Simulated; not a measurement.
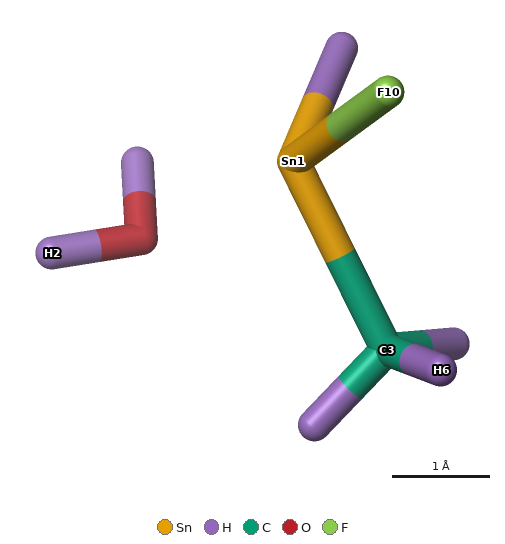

**Figure 1.** The input geometry (stick view, seen at a tilt; atoms are numbered from 1 in the order of the input). Sticks mark near contacts. Bond lengths as drawn: C–H 1.10 Å, C–Sn 2.19 Å, F–Sn 2.01 Å, H–O 0.98 Å and H–Sn 1.77 Å.

## Nudged elastic band of CH6FOSn

CH6FOSn, multiplicity 2, computed with UKS PBE-D4/def2-mTZVP.

It belongs to a series of runs on one base structure; here: band between the two ends. Figures and captions count atoms from 1; the log counts them from 0 in places.

**The input**
```yaml
crystal:
  periodic: [false, false, false]
  atoms:
    - { symbol: Sn, position_ang: [0.353885, 0.411669, 1.016096] }
    - { symbol: H, position_ang: [-0.806664, -2.608252, 0.316016] }
    - { symbol: C, position_ang: [2.042254, 0.10524, -0.340563] }
    - { symbol: H, position_ang: [2.294532, -0.958717, -0.406846] }
    - { symbol: H, position_ang: [1.760274, 0.478453, -1.334209] }
    - { symbol: H, position_ang: [2.891109, 0.676921, 0.052458] }
    - { symbol: H, position_ang: [-1.048352, 1.122867, 0.212473] }
    - { symbol: O, position_ang: [-0.757353, -1.845014, -0.290476] }
    - { symbol: H, position_ang: [-1.691301, -1.612547, -0.454969] }
    - { symbol: F, position_ang: [0.999015, 1.984779, 2.083722] }
magnetization:
  spin_polarized: true
  initial_magnetization: 1
basis:
  gaussian: { orbitals: def2-mTZVP }
hamiltonian:
  xc: pbe
  dispersion: d4
neb:
  order_check: false
  images: 5
  f_tol: 0.03
  max_iterations: 60
  final_atoms:
    - { symbol: Sn, position_ang: [-0.0297735, -0.09015515, 0.05596536] }
    - { symbol: H, position_ang: [0.09839651, -0.04927297, 2.68834345] }
    - { symbol: C, position_ang: [2.00171487, 0.00851744, -0.71882761] }
    - { symbol: H, position_ang: [2.3769689, -1.0179832, -0.80714285] }
    - { symbol: H, position_ang: [1.97063617, 0.48080746, -1.70972404] }
    - { symbol: H, position_ang: [2.64574495, 0.58771057, -0.04767378] }
    - { symbol: H, position_ang: [-1.09862326, 1.18804177, -0.51857172] }
    - { symbol: O, position_ang: [-0.67470493, -1.81027669, -0.79239984] }
    - { symbol: H, position_ang: [-1.6491574, -1.87103856, -0.80713864] }
    - { symbol: F, position_ang: [0.39619668, 0.32904833, 3.51087169] }
  initial_path:
    images:
      - { positions_ang: [[0.353885, 0.411669, 1.016096], [-0.806664, -2.608252, 0.316016], [2.042254, 0.10524, -0.340563], [2.294532, -0.958717, -0.406846], [1.760274, 0.478453, -1.334209], [2.891109, 0.676921, 0.052458], [-1.048352, 1.122867, 0.212473], [-0.757353, -1.845014, -0.290476], [-1.691301, -1.612547, -0.454969], [0.999015, 1.984779, 2.083722]] }
      - { positions_ang: [[0.23491491, 0.27075218, 0.6751622], [-0.54445192, -1.7378165, 0.87173459], [2.03820848, 0.07645211, -0.46223875], [2.32864447, -0.97985828, -0.54562038], [1.86616729, 0.49906741, -1.45088795], [2.8163379, 0.63593603, 0.04483663], [-0.97952747, 1.21197456, -0.05943909], [-0.80254516, -1.77360808, -0.41216504], [-1.57620906, -1.77459334, -0.26452702], [0.65585954, 1.32709292, 2.45684681]] }
      - { positions_ang: [[0.11594483, 0.12983536, 0.3342284], [-0.28223983, -0.86738101, 1.42745317], [2.03416297, 0.04766423, -0.5839145], [2.36275694, -1.00099957, -0.68439475], [1.97206058, 0.51968182, -1.5675669], [2.7415668, 0.59495105, 0.03721526], [-0.91070293, 1.30108211, -0.33135118], [-0.84773731, -1.70220216, -0.53385409], [-1.46111712, -1.93663968, -0.07408505], [0.31270408, 0.66940683, 2.82997163]] }
      - { positions_ang: [[-0.00302526, -0.01108145, -0.0067054], [-0.02002775, 0.00305449, 1.98317176], [2.03011745, 0.01887634, -0.70559024], [2.3968694, -1.02214085, -0.82316913], [2.07795388, 0.54029623, -1.68424585], [2.6667957, 0.55396608, 0.02959389], [-0.8418784, 1.39018967, -0.60326327], [-0.89292947, -1.63079624, -0.65554313], [-1.34602517, -2.09868602, 0.11635693], [-0.03045139, 0.01172075, 3.20309644]] }
      - { positions_ang: [[-0.01194134, -0.03743935, 0.01418485], [0.01944701, -0.014388, 2.21822899], [2.02064992, 0.01542337, -0.7100027], [2.3902359, -1.02075497, -0.81782704], [2.04218131, 0.52046664, -1.69273858], [2.65977878, 0.56521425, 0.003838], [-0.92746002, 1.32280704, -0.57503276], [-0.82018795, -1.69062305, -0.70116204], [-1.44706925, -2.02280353, -0.19147493], [0.11176464, 0.11749661, 3.30568819]] }
      - { positions_ang: [[-0.02085742, -0.06379725, 0.03507511], [0.05892176, -0.03183049, 2.45328622], [2.0111824, 0.01197041, -0.71441516], [2.3836024, -1.01936908, -0.81248494], [2.00640874, 0.50063705, -1.70123131], [2.65276187, 0.57646241, -0.02191789], [-1.01304164, 1.2554244, -0.54680224], [-0.74744644, -1.75044987, -0.74678094], [-1.54811332, -1.94692105, -0.49930678], [0.25398066, 0.22327247, 3.40827994]] }
      - { positions_ang: [[-0.0297735, -0.09015515, 0.05596536], [0.09839651, -0.04927297, 2.68834345], [2.00171487, 0.00851744, -0.71882761], [2.3769689, -1.0179832, -0.80714285], [1.97063617, 0.48080746, -1.70972404], [2.64574495, 0.58771057, -0.04767378], [-1.09862326, 1.18804177, -0.51857172], [-0.67470493, -1.81027669, -0.79239984], [-1.6491574, -1.87103856, -0.80713864], [0.39619668, 0.32904833, 3.51087169]] }
```

Launched with:
```bash
dft run input.yaml --threads 4 --pin off --max-ram 5120MiB --backend cpu --events-out ev --progress --plain --runs-dir out
```

**Log**
```
Engine: dft, aarch64-unknown-linux-gnu
Functional definition: PBE
  parameter kappa = 0.804
  parameter beta = 0.06672455060314922
  exchange = pbe_x(kappa = kappa, mu = beta*pi^2/3)
  correlation = pbe_c(beta = beta)
1120 factors; their error is unknown
mean field evaluation 1: about -11708.4954 eV, gradient 6.7e1 eV
mean field evaluation 2: about -11630.9117 eV, gradient 1.5e2 eV
mean field evaluation 4: about -11724.9524 eV, gradient 1.7e1 eV
mean field evaluation 8: about -11726.0161 eV, gradient 1.5e-1 eV
mean field evaluation 16: about -11725.9750 eV, gradient 2.1e-3 eV
mean field -11725.97496810 eV, -430.9216319262 hartree, gradient 4.3e-5 eV, S^2 0.751197; 0 other end points of the search recorded, 0 dependent functions left out
the calculation of the forces begins
reference -11725.97502109 eV, -430.9216338737 hartree; 26, 25 occupied and 90, 91 virtual orbitals, 1120 factors
1120 factors; their error is unknown
mean field evaluation 32: about -11725.3684 eV, gradient 5.5e-2 eV
mean field -11725.36843720 eV, -430.8993423268 hartree, gradient 1.9e-5 eV, S^2 0.751275; 0 other end points of the search recorded, 0 dependent functions left out
[... from here on the field's lines of each further geometry are left out, up to the last ...]
NEB iter   1: max|band force component| = 1.832e1 eV/Å  barrier→ = 4.1656 eV  barrier← = 3.5500 eV  Δτ_max = 0.1942 Å  (302 SCF iters)
NEB iter   2: max|band force component| = 3.172e0 eV/Å  barrier→ = 2.3422 eV  barrier← = 1.7266 eV  Δτ_max = 0.1973 Å  (188 SCF iters)
NEB iter   3: max|band force component| = 2.941e0 eV/Å  barrier→ = 1.8934 eV  barrier← = 1.2778 eV  Δτ_max = 0.2000 Å  (190 SCF iters)
NEB iter   4: max|band force component| = 1.004e1 eV/Å  barrier→ = 1.8418 eV  barrier← = 1.2262 eV  Δτ_max = 0.0989 Å  (186 SCF iters)
NEB iter   5: max|band force component| = 3.515e0 eV/Å  barrier→ = 1.6168 eV  barrier← = 1.0012 eV  Δτ_max = 0.1978 Å  (175 SCF iters)
NEB iter   6: max|band force component| = 2.460e0 eV/Å  barrier→ = 1.5927 eV  barrier← = 0.9771 eV  Δτ_max = 0.1957 Å  (179 SCF iters)
NEB iter   7: max|band force component| = 2.071e0 eV/Å  barrier→ = 1.8103 eV  barrier← = 1.1947 eV  Δτ_max = 0.1785 Å  (176 SCF iters)
NEB iter   8: max|band force component| = 1.738e0 eV/Å  barrier→ = 1.9009 eV  barrier← = 1.2853 eV  Δτ_max = 0.1379 Å  (174 SCF iters)
NEB iter   9: max|band force component| = 1.456e0 eV/Å  barrier→ = 1.8435 eV  barrier← = 1.2279 eV  Δτ_max = 0.2000 Å  (174 SCF iters)
NEB iter  10: max|band force component| = 1.236e0 eV/Å  barrier→ = 1.7273 eV  barrier← = 1.1117 eV  Δτ_max = 0.2000 Å  (178 SCF iters)
NEB iter  11: max|band force component| = 1.076e0 eV/Å  barrier→ = 1.7643 eV  barrier← = 1.1487 eV  Δτ_max = 0.2000 Å  (174 SCF iters)
NEB iter  12: max|band force component| = 5.727e-1 eV/Å  barrier→ = 1.7552 eV  barrier← = 1.1396 eV  CI = image 4  Δτ_max = 0.1985 Å  (173 SCF iters)
NEB iter  13: max|band force component| = 3.838e-1 eV/Å  barrier→ = 1.7627 eV  barrier← = 1.1471 eV  CI = image 4  Δτ_max = 0.1997 Å  (174 SCF iters)
NEB iter  14: max|band force component| = 5.176e-1 eV/Å  barrier→ = 1.7948 eV  barrier← = 1.1792 eV  CI = image 4  Δτ_max = 0.0995 Å  (175 SCF iters)
NEB iter  15: max|band force component| = 4.765e-1 eV/Å  barrier→ = 1.7606 eV  barrier← = 1.1450 eV  CI = image 4  Δτ_max = 0.0994 Å  (170 SCF iters)
NEB iter  16: max|band force component| = 3.426e-1 eV/Å  barrier→ = 1.7467 eV  barrier← = 1.1311 eV  CI = image 4  Δτ_max = 0.1185 Å  (172 SCF iters)
NEB iter  17: max|band force component| = 1.496e-1 eV/Å  barrier→ = 1.7396 eV  barrier← = 1.1240 eV  CI = image 4  Δτ_max = 0.0443 Å  (172 SCF iters)
NEB iter  18: max|band force component| = 1.499e-1 eV/Å  barrier→ = 1.7364 eV  barrier← = 1.1208 eV  CI = image 4  Δτ_max = 0.0222 Å  (175 SCF iters)
NEB iter  19: max|band force component| = 1.209e-1 eV/Å  barrier→ = 1.7359 eV  barrier← = 1.1203 eV  CI = image 4  Δτ_max = 0.0308 Å  (167 SCF iters)
NEB iter  20: max|band force component| = 7.337e-2 eV/Å  barrier→ = 1.7316 eV  barrier← = 1.1160 eV  CI = image 4  Δτ_max = 0.0445 Å  (177 SCF iters)
the calculation of the forces begins
reference -11725.19993611 eV, -430.8931500260 hartree; 26, 25 occupied and 90, 91 virtual orbitals, 1120 factors
1120 factors; their error is unknown
mean field evaluation 992: about -11724.2427 eV, gradient 2.3e-1 eV
mean field -11724.24292269 eV, -430.8579804317 hartree, gradient 2.2e-5 eV, S^2 0.753693; 1 other end points of the search recorded, 0 dependent functions left out
the calculation of the forces begins
reference -11724.24297528 eV, -430.8579823642 hartree; 26, 25 occupied and 90, 91 virtual orbitals, 1120 factors
NEB iter  21: max|band force component| = 2.008e-2 eV/Å  barrier→ = 1.7302 eV  barrier← = 1.1146 eV  CI = image 4  Δτ_max = 0.0000 Å  (340 SCF iters)
```

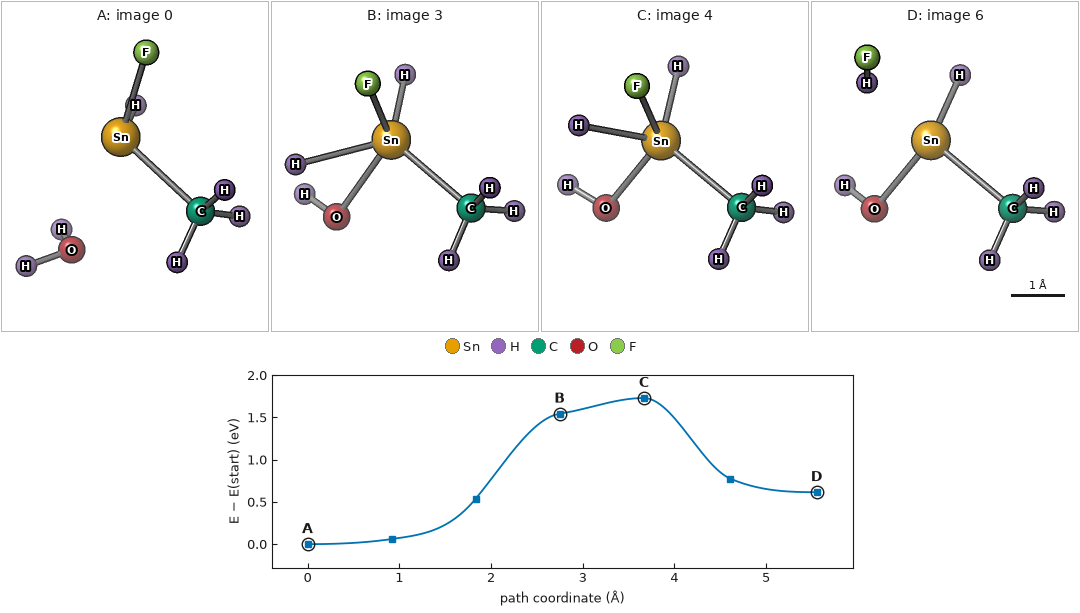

**Figure 2.** Images of the last band (counted from 0; ball-and-stick, seen at a tilt) above the energy along the path; the line is a cubic interpolation that uses the forces. The highest image is number 4, 1.730 eV above the start and 1.115 eV above the end (the climbing image); the end lies 0.616 eV above the start. The path is 5.55 Å long. The band converged in 21 iterations.

```
Total energy: -11724.40679874 eV, -430.8640027653 hartree
Atom 0 at     0.036538     0.012045     0.217585 Å, force     0.007387     0.019029    -0.018962 eV/Å
Atom 1 at    -0.210400    -0.659406     2.043968 Å, force    -0.013560    -0.000859     0.011084 eV/Å
Atom 2 at     2.022776     0.021378    -0.574555 Å, force    -0.005053     0.006438     0.000117 eV/Å
Atom 3 at     2.402244    -1.007065    -0.564774 Å, force     0.002628    -0.001954    -0.005956 eV/Å
Atom 4 at     2.014361     0.394469    -1.606370 Å, force     0.003009    -0.001750     0.003995 eV/Å
Atom 5 at     2.659637     0.658845     0.048540 Å, force    -0.003687     0.002349     0.004147 eV/Å
Atom 6 at    -1.107332     1.262525    -0.111683 Å, force     0.004497    -0.004729     0.003598 eV/Å
Atom 7 at    -0.682332    -1.729765    -0.541712 Å, force    -0.005063    -0.016015    -0.001954 eV/Å
Atom 8 at    -1.621033    -1.869899    -0.310859 Å, force    -0.002127    -0.002199     0.000565 eV/Å
Atom 9 at     0.522940     0.672274     2.253562 Å, force     0.011969    -0.000310     0.003366 eV/Å
Dipole moment:    -0.076328     0.055967    -0.357670 e Å
this run last wrote the band of iteration 21 to [file]
```

**The last band as extended XYZ (Å, eV, eV/Å)**
```
10
Properties=species:S:1:pos:R:3:forces:R:3 image=0 energy=-11726.13694
Sn    0.3539    0.4117    1.0161    0.0003  -0.0010   0.0016
H    -0.8067   -2.6083    0.3160   -0.0014  -0.0004  -0.0011
C     2.0423    0.1052   -0.3406   -0.0037   0.0013  -0.0057
H     2.2945   -0.9587   -0.4068    0.0082  -0.0022   0.0011
H     1.7603    0.4785   -1.3342   -0.0035   0.0001   0.0058
H     2.8911    0.6769    0.0525    0.0055  -0.0016   0.0010
H    -1.0484    1.1229    0.2125   -0.0046   0.0032   0.0024
O    -0.7574   -1.8450   -0.2905    0.0014  -0.0013   0.0000
H    -1.6913   -1.6125   -0.4550   -0.0011   0.0012  -0.0006
F     0.9990    1.9848    2.0837   -0.0011   0.0005  -0.0043
10
Properties=species:S:1:pos:R:3:forces:R:3 image=1 energy=-11726.07611
Sn    0.2738    0.3683    0.7866    0.0155   0.0145   0.0400
H    -0.8144   -2.2691    0.7274   -0.0361  -0.1066  -0.0390
C     2.0772    0.1517   -0.4325    0.0003   0.0081   0.0157
H     2.3390   -0.9072   -0.5387   -0.0018   0.0024   0.0061
H     1.9064    0.5885   -1.4255   -0.0197   0.0061   0.0203
H     2.8846    0.6871    0.0819    0.0121   0.0020  -0.0059
H    -0.9535    1.3449   -0.0286    0.0272  -0.0113   0.0175
O    -0.8028   -1.9696   -0.2044   -0.0110  -0.0135  -0.0183
H    -1.7440   -1.7933   -0.4012   -0.0253  -0.0046  -0.0148
F     0.8710    1.5542    2.2888    0.0387   0.1028  -0.0216
10
Properties=species:S:1:pos:R:3:forces:R:3 image=2 energy=-11725.59823
Sn    0.1896    0.3511    0.5367    0.1211   0.3117   0.2418
H    -0.6476   -1.7008    0.9832   -0.3327  -0.7453  -0.9247
C     2.0666    0.1127   -0.5232    0.0298   0.0906  -0.0088
H     2.3339   -0.9522   -0.5416   -0.0613   0.0541   0.0270
H     2.0117    0.4927   -1.5499    0.0072   0.0479  -0.0144
H     2.8145    0.6671    0.0543    0.1152   0.0322  -0.0544
H    -1.0588    1.3679   -0.1587    0.1191   0.1884  -0.1202
O    -0.6940   -1.9059   -0.0232   -0.1186  -0.3506   0.6262
H    -1.6440   -1.7906   -0.2410   -0.0706  -0.0629   0.0685
F     0.6654    1.1135    2.3171    0.1907   0.4339   0.1590
10
Properties=species:S:1:pos:R:3:forces:R:3 image=3 energy=-11724.59230
Sn    0.1192    0.1792    0.3849    0.0255   0.0285   0.0121
H    -0.4350   -1.2198    1.5647   -0.0465  -0.1129  -0.0831
C     2.0389    0.0447   -0.5470    0.0051   0.0083   0.0007
H     2.3637   -1.0025   -0.5437   -0.0104   0.0001   0.0045
H     1.9883    0.4030   -1.5826   -0.0047  -0.0004   0.0057
H     2.7456    0.6557    0.0256    0.0154  -0.0017  -0.0048
H    -1.1316    1.2456   -0.1316   -0.0050  -0.0004  -0.0029
O    -0.6275   -1.7289   -0.3033    0.0057   0.0021   0.0478
H    -1.6018   -1.7774   -0.1945    0.0020   0.0160   0.0267
F     0.5775    0.9557    2.1812    0.0128   0.0603  -0.0066
10
Properties=species:S:1:pos:R:3:forces:R:3 image=4 energy=-11724.40675
Sn    0.0365    0.0120    0.2176    0.0074   0.0190  -0.0190
H    -0.2104   -0.6594    2.0440   -0.0136  -0.0009   0.0111
C     2.0228    0.0214   -0.5746   -0.0051   0.0064   0.0001
H     2.4022   -1.0071   -0.5648    0.0026  -0.0020  -0.0060
H     2.0144    0.3945   -1.6064    0.0030  -0.0018   0.0040
H     2.6596    0.6588    0.0485   -0.0037   0.0023   0.0041
H    -1.1073    1.2625   -0.1117    0.0045  -0.0047   0.0036
O    -0.6823   -1.7298   -0.5417   -0.0051  -0.0160  -0.0020
H    -1.6210   -1.8699   -0.3109   -0.0021  -0.0022   0.0006
F     0.5229    0.6723    2.2536    0.0120  -0.0003   0.0034
10
Properties=species:S:1:pos:R:3:forces:R:3 image=5 energy=-11725.36113
Sn   -0.0376   -0.1132    0.0785   -0.0394  -0.0659  -0.0857
H     0.0268   -0.2743    2.4204    0.1436   0.2416   0.2150
C     2.0082    0.0145   -0.6226   -0.0072  -0.0086  -0.0227
H     2.4250   -0.9996   -0.6198    0.0148   0.0009  -0.0297
H     2.0404    0.4271   -1.6385    0.0043   0.0054  -0.0278
H     2.5910    0.6504    0.0554   -0.0397  -0.0010  -0.0113
H    -1.0631    1.2673   -0.2798    0.0152  -0.0015  -0.1018
O    -0.7590   -1.7815   -0.8117   -0.0384  -0.0363  -0.1194
H    -1.6825   -1.9264   -0.5292   -0.0301  -0.0437  -0.0989
F     0.4883    0.4911    2.8010   -0.0231  -0.0910   0.2822
10
Properties=species:S:1:pos:R:3:forces:R:3 image=6 energy=-11725.52133
Sn   -0.0298   -0.0902    0.0560   -0.0050  -0.0099   0.0232
H     0.0984   -0.0493    2.6883   -0.0024  -0.0017  -0.0047
C     2.0017    0.0085   -0.7188   -0.0080   0.0029  -0.0150
H     2.3770   -1.0180   -0.8071    0.0016   0.0033   0.0075
H     1.9706    0.4808   -1.7097    0.0053   0.0016   0.0015
H     2.6457    0.5877   -0.0477   -0.0042  -0.0049  -0.0018
H    -1.0986    1.1880   -0.5186    0.0072  -0.0062  -0.0060
O    -0.6747   -1.8103   -0.7924    0.0067   0.0125  -0.0056
H    -1.6492   -1.8710   -0.8071   -0.0039   0.0000   0.0017
F     0.3962    0.3290    3.5109    0.0025   0.0025  -0.0009
```

**Summary**

| quantity | value |
| --- | --- |
| outcome | converged |
| highest image above the start | 1.730 eV |
| highest image above the end | 1.115 eV |
| hardware | 4 threads of Arm Neoverse V2, 24 GiB of memory available, shared host |
| wall time | 3.2 min (CPU time 12 min) |
| peak memory | 0.23 GiB |

Whether the highest image is a saddle point, and of what order, was not checked.
